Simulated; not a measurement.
# Layer-resolved density of states of 1T-VSe₂ monolayer

The density of states of 1T-VSe₂ monolayer, projected onto the atoms of each layer (PBE-D3(BJ), 18 × 18 k-points in the plane). Symbols along the top name the layers, the dashed line is the Fermi level. The brightest or darkest 1 % of values share one colour.

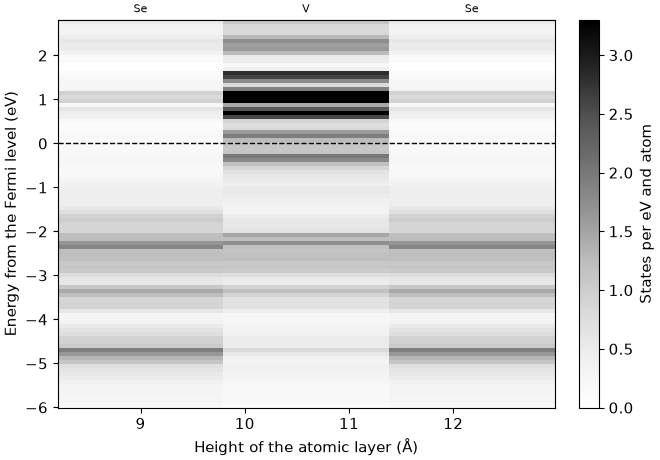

Within 1 eV of the Fermi level the V layer at 10.6 Å has the most states, 1.60 per eV and atom, and the Se layers at 9.0 and 12.2 Å the fewest, 0.28. Only some of the empty bands were computed, so the map stops below the last of them and may lack states near its top.

Run time: 19 s on 2 threads of Intel Xeon 6975P-C (Granite Rapids), shared host (SCF, bands and DOS, PBE-D3(BJ), spin-polarised, VSe2, 3 atoms, k-mesh 18×18×1, cutoff 420 eV).
